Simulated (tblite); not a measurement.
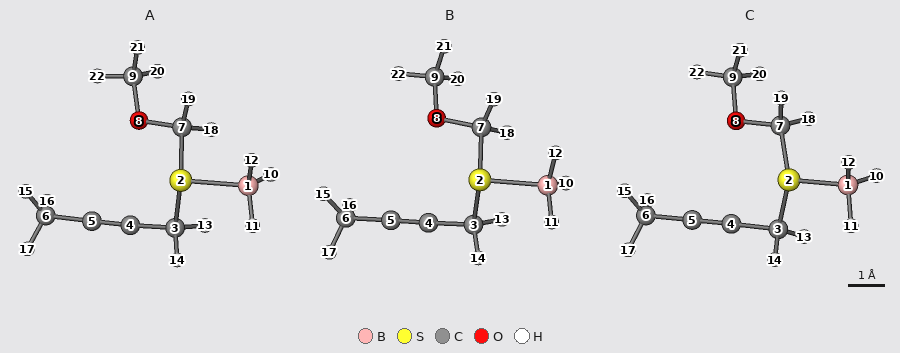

3 geometries from one relaxation of C6H13BOS, in shuffled order. A ball-and-stick model, seen at a tilt.

The calculation used GFN2-xTB geometry optimisation, gas phase in tblite. 

> Put them in the order of the run, from the start to the converged end.

C, A, B. They are steps 0, 15, 94, at +0.924 eV, +0.076 eV relative to the last. After 94 geometry steps the energy has fallen by 0.924 eV. The atom that moves furthest after the best rigid fit is H13 (0.50 Å). By element the largest moves are H 0.50 Å, S 0.46 Å, O 0.24 Å, C 0.19 Å, B 0.04 Å. Among the contacts that change: B1–S2 1.858 → 1.978 Å, S2–C3 1.747 → 1.846 Å, S2–C7 1.765 → 1.819 Å, C3–C4 1.479 → 1.438 Å. Among the angles between lasting bonds that change: C3–S2–C7 115.2° → 99.8°, B1–S2–C7 112.7° → 98.3°, B1–S2–C3 109.2° → 99.9°. The run took 2.4 s on 1 thread of Intel(R) Xeon(R) Processor @ 2.50GHz (shared host).
